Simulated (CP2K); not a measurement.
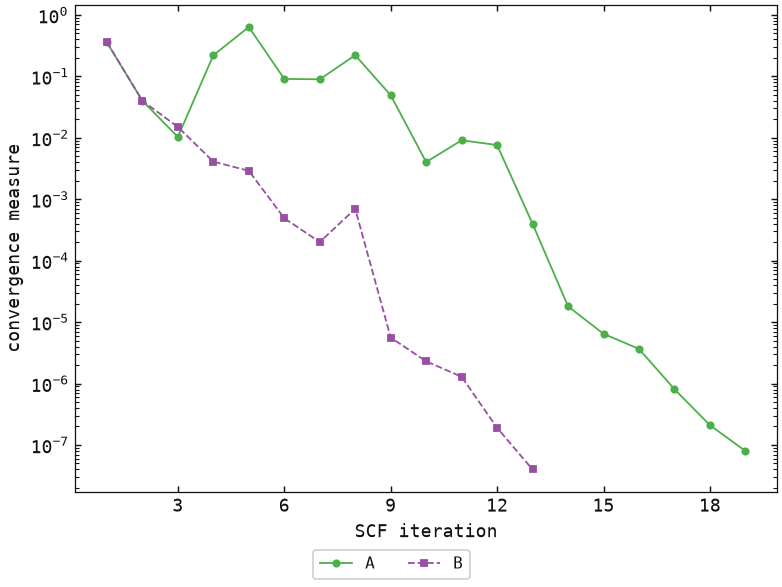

Two SCF runs that differ in one setting.
The run: dibutyl sulfide (SMILES CCCCSCCCC), by CP2K, RKS GFN1-xTB.

A: usual settings
B: eps_diis set to 0.01 (from 0.1)

**How did each SCF end?**

Run B converged in 13 iterations. Run A converged in 19 iterations. CP2K mixes the density linearly, with weight alpha, until the error falls below EPS_DIIS, and only then turns to DIIS. That happens at step 3 with the usual settings and at step 5 in the changed run. Both end at the same energy within 1 meV.

Cost: of two timed runs behind this (inputs of 27 atoms), the shorter took 1.1 s of wall time and the longer 1.2 s, on one thread of Intel Xeon Platinum 8259CL (Skylake/Cascade Lake). The hosts were shared, so the times are rough.
